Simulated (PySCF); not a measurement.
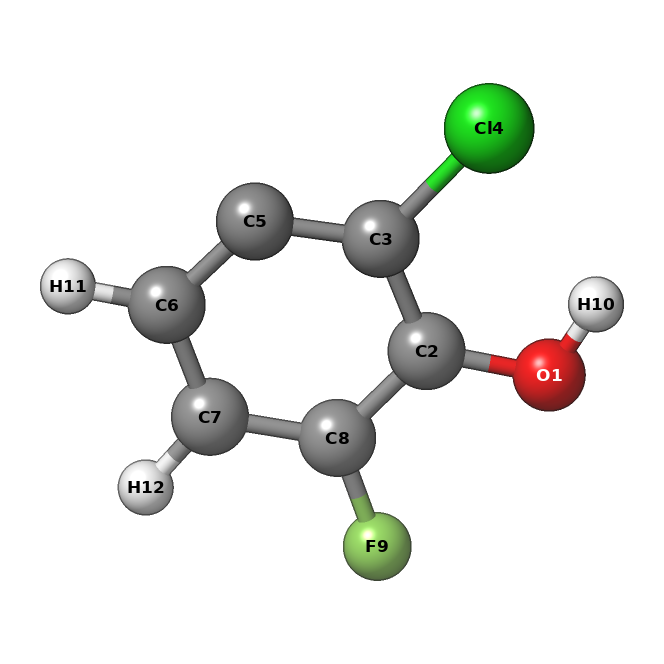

The species is neutral and a spin doublet. The geometry was computed by an optimisation with GFN2-xTB. No frequency run is at hand to confirm it as a minimum. Level of theory: UKS B3LYP, pcH-1 on C Cl F H O, non-relativistic (PySCF 2.14.0).

Give the isotropic hyperfine couplings (Fermi-contact term alone) of O1, C2, C3, Cl4, C5, C6, C7, C8, F9, H10, H11, H12.

| atom | isotope | a_iso (MHz) |
| --- | --- | --- |
| O1 | 17O | 0.9 |
| C2 | 13C | 45.3 |
| C3 | 13C | −10.8 |
| Cl4 | 35Cl | 10.9 |
| C5 | 13C | 412.0 |
| C6 | 13C | 6.9 |
| C7 | 13C | 59.7 |
| C8 | 13C | −9.4 |
| F9 | 19F | −2.0 |
| H10 | 1H | 0.5 |
| H11 | 1H | 60.8 |
| H12 | 1H | 16.6 |

Time and hardware: the PySCF run behind this (12 atoms in its input) took 2.8 min of wall time on one thread of Intel Xeon at 2.5 GHz, with a peak memory of 0.97 GiB. The host was shared, so the time is rough.
